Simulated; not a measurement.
## Frequency calculation of C$_{4}$H$_{8}$Cl$_{2}$

System: C$_{4}$H$_{8}$Cl$_{2}$.
Method: B3LYP/6-31G*, RKS.

The geometry was optimised with B3LYP/6-31G*. Figures and captions count atoms from 1; the log counts them from 0 in places.

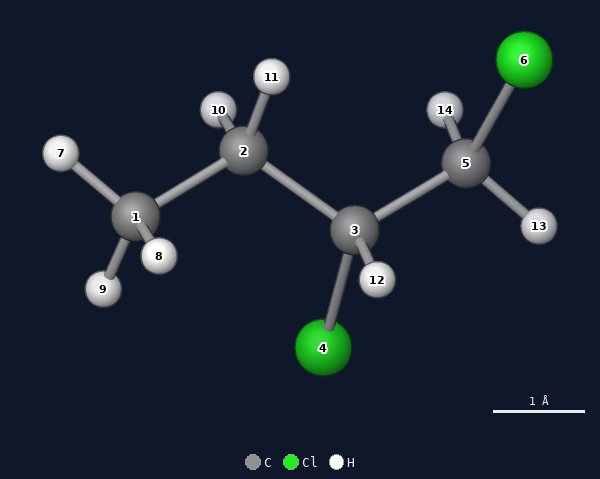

*The input geometry (ball-and-stick view, seen at a tilt; atoms are numbered from 1 in the order of the input).*

Bond lengths as drawn: C–C 1.53 Å, C–Cl 1.82 to 1.84 Å and C–H 1.09 to 1.10 Å.

Input file:
```yaml
crystal:
  periodic: [false, false, false]
  atoms:
    - symbol: C
      position_ang: [-1.952617, 0.108885, 0.345545]
    - symbol: C
      position_ang: [-0.532311, 0.574373, 0.015937]
    - symbol: C
      position_ang: [0.492595, -0.552960, -0.079011]
    - symbol: Cl
      position_ang: [0.107342, -1.654683, -1.501590]
    - symbol: C
      position_ang: [1.931093, -0.092755, -0.301508]
    - symbol: Cl
      position_ang: [2.567282, 0.789546, 1.156702]
    - symbol: H
      position_ang: [-2.622918, 0.969719, 0.438885]
    - symbol: H
      position_ang: [-1.979113, -0.438643, 1.295333]
    - symbol: H
      position_ang: [-2.350254, -0.546985, -0.434765]
    - symbol: H
      position_ang: [-0.522526, 1.139724, -0.924578]
    - symbol: H
      position_ang: [-0.178018, 1.255587, 0.799793]
    - symbol: H
      position_ang: [0.442980, -1.201955, 0.798807]
    - symbol: H
      position_ang: [2.594606, -0.941924, -0.461273]
    - symbol: H
      position_ang: [2.001880, 0.592069, -1.148300]
basis:
  gaussian:
    orbitals: "6-31G*"
hamiltonian:
  xc: {name: B3LYP}
phonons:
  temperatures: {t_min: 298.15, t_max: 298.15, t_step: 1}
```

Hardware: 4 threads of Arm Neoverse V1, 24 GiB of memory available, shared host.

Launch command:
```bash
dft run molecule.yaml --threads 4 --pin off --max-ram 12180MiB --events-out events.jsonl --progress --plain --runs-dir runs
```

The program's output:
```
Functional definition: B3LYP
  name "B3LYP"
  parameter a0 = 0.2
  parameter ax = 0.72
  parameter ac = 0.81
  exchange = (1 - a0 - ax)*slater_x + ax*b88_x + a0*exact_x
  correlation = (1 - ac)*vwn_rpa_c + ac*lyp_c
1314 factors; integrals over basis functions are off by at most 3.7e-4 eV
mean field evaluation 1: about -29318.8573 eV, gradient 4.8e1 eV
mean field evaluation 2: about -29316.5472 eV, gradient 5.6e1 eV
mean field evaluation 4: about -29324.3151 eV, gradient 2.6e0 eV
mean field evaluation 8: about -29324.3427 eV, gradient 9.0e-2 eV
mean field evaluation 16: about -29324.3427 eV, gradient 1.7e-5 eV
mean field -29324.34274602 eV, -1077.6497191630 hartree, gradient 1.7e-5 eV, S^2 0.000000; 0 other end points of the search recorded, 0 dependent functions left out
the calculation of the forces begins
reference -29324.34297972 eV, -1077.6497277513 hartree; 33, 33 occupied and 81, 81 virtual orbitals, 1314 factors
these checks for a lower state are left out or cut short: stability, starts, cluster_reference, orbital_swaps, neighbouring_geometries, increment
1314 factors; integrals over basis functions are off by at most 3.7e-4 eV
mean field -29324.34259462 eV, -1077.6497135991 hartree, gradient 1.2e-6 eV, S^2 0.000000; 0 other end points of the search recorded, 0 dependent functions left out
[... from here on the field's lines of each further geometry are left out, up to the last ...]
the calculation of the forces begins
reference -29324.34291062 eV, -1077.6497252118 hartree; 33, 33 occupied and 81, 81 virtual orbitals, 1314 factors
these checks for a lower state are left out or cut short: stability, starts, cluster_reference, orbital_swaps, neighbouring_geometries, increment
1314 factors; integrals over basis functions are off by at most 3.7e-4 eV
mean field -29324.34267795 eV, -1077.6497166612 hartree, gradient 9.4e-7 eV, S^2 0.000000; 0 other end points of the search recorded, 0 dependent functions left out
the calculation of the forces begins
reference -29324.34291165 eV, -1077.6497252495 hartree; 33, 33 occupied and 81, 81 virtual orbitals, 1314 factors
Total energy: -29324.34297972 eV, -1077.6497277513 hartree
Atom 0 at    -1.952617     0.108885     0.345545 Å, force    -0.000437     0.000478    -0.000220 eV/Å
Atom 1 at    -0.532311     0.574373     0.015937 Å, force    -0.000026    -0.000232     0.000022 eV/Å
Atom 2 at     0.492595    -0.552960    -0.079011 Å, force    -0.000977     0.000042     0.000477 eV/Å
Atom 3 at     0.107342    -1.654683    -1.501590 Å, force     0.000200    -0.000388    -0.000205 eV/Å
Atom 4 at     1.931093    -0.092755    -0.301508 Å, force    -0.000264     0.000006    -0.000445 eV/Å
Atom 5 at     2.567282     0.789546     1.156702 Å, force     0.000230     0.000272     0.000091 eV/Å
Atom 6 at    -2.622918     0.969719     0.438885 Å, force     0.000502    -0.000412    -0.000233 eV/Å
Atom 7 at    -1.979113    -0.438643     1.295333 Å, force     0.000297    -0.000444    -0.000112 eV/Å
Atom 8 at    -2.350254    -0.546985    -0.434765 Å, force    -0.000196     0.000257     0.000208 eV/Å
Atom 9 at    -0.522526     1.139724    -0.924578 Å, force     0.000588     0.000286     0.000576 eV/Å
Atom 10 at    -0.178018     1.255587     0.799793 Å, force    -0.000177    -0.000084    -0.000291 eV/Å
Atom 11 at     0.442980    -1.201955     0.798807 Å, force     0.000384     0.000125     0.000164 eV/Å
Atom 12 at     2.594606    -0.941924    -0.461273 Å, force    -0.000380    -0.000048     0.000097 eV/Å
Atom 13 at     2.001880     0.592069    -1.148300 Å, force     0.000256     0.000143    -0.000129 eV/Å
Dipole moment:    -0.132482     0.094269     0.013518 e Å
Vibrations: 95.15 114.84 188.19 218.65 240.22 290.85 383.81 461.53 647.87 726.44 823.78 833.13 961.77 1036.12 1077.10 1111.45 1135.10 1219.19 1263.46 1316.19 1345.38 1358.41 1419.94 1444.03 1506.48 1511.39 1528.05 1536.94 3050.84 3054.79 3087.95 3116.20 3120.25 3125.45 3137.39 3189.06 cm⁻¹, zero-point energy 3.141597 eV
```

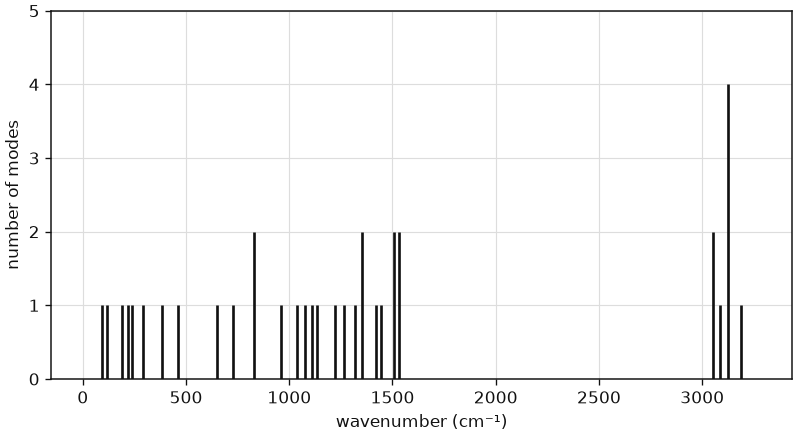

*Harmonic vibrational wavenumbers from the force constants; neighbouring modes closer than 14 cm⁻¹ are counted in one stick.*

36 modes from 95 to 3189 cm⁻¹, none imaginary.

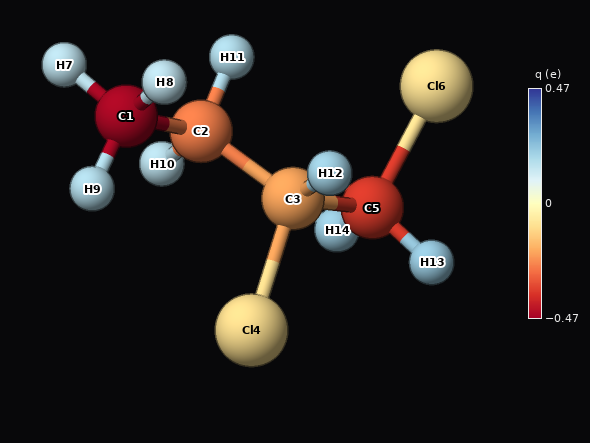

*Mulliken charges, as the colour of each atom (ball-and-stick view, seen at a tilt; atoms are numbered from 1 in the order of the input).*

By element: C −0.45 to −0.20, Cl −0.09 to −0.08 and H +0.15 to +0.22 e.

Key numbers:

- outcome: converged
- total energy: −1077.649728 hartree
- basis functions: 114
- largest force: 0.001 eV/Å
- zero-point energy: 0.115452 hartree
- dipole moment: 0.78 D
- wavenumbers, lowest and highest: 95 and 3189 cm⁻¹
- wall time: 2.3 min (CPU time 8.6 min)
- peak memory: 0.3 GiB
